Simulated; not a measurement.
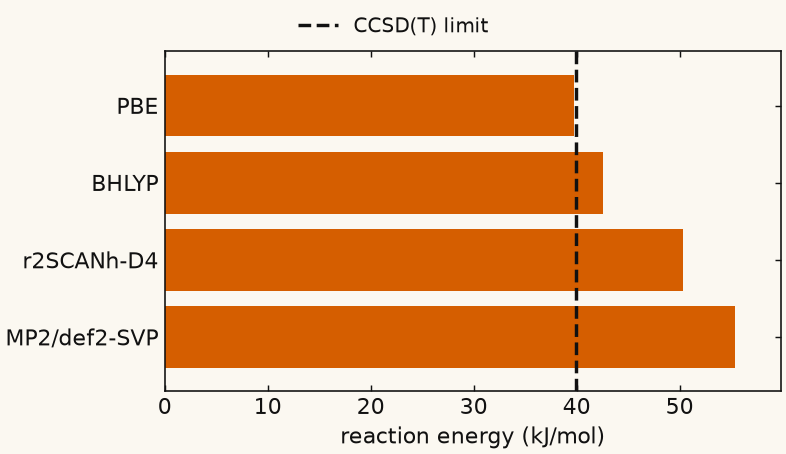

Electronic reaction energy of GeNH₂ClF₂ ([NH2][Ge]([F])([F])[Cl]) + H₂ ([H][H]) → GeNH₃ClF ([NH2][GeH]([F])[Cl]) + HF (F) (SMILES in brackets) at several levels (functionals in def2-TZVPP unless a basis is named), isolated molecules at PBE0-D4 triple-zeta geometries, minima by their frequencies, no zero-point or thermal terms. The line is frozen-core CCSD(T) at the basis limit (MP2 extrapolated from triple and quadruple zeta, plus CCSD(T) less MP2 in a smaller set). No dispersion term is added to PBE and BHLYP. The distance of MP2/def2-SVP to the limit includes basis error. The limit lies 5.0 kJ/mol from CCSD(T)/def2-TZVPP, so the line itself is uncertain by a part of that.

Which level comes closest to the line (CCSD(T) limit), and which misses most?

Closest PBE (39.7 kJ/mol), against 40.0 kJ/mol; farthest MP2/def2-SVP (55.4 kJ/mol).

Give the values.

| level | kJ/mol | less CCSD(T) limit |
| --- | --- | --- |
| PBE | 39.7 | −0.2 |
| BHLYP | 42.6 | 2.6 |
| r2SCANh-D4 | 50.3 | 10.4 |
| MP2/def2-SVP | 55.4 | 15.4 |
| CCSD(T) limit | 40.0 | 0.0 |

Known limits of this run: no scalar relativity up to krypton; outer-core shells are correlated without core-valence functions, which makes the correlated values less sure.
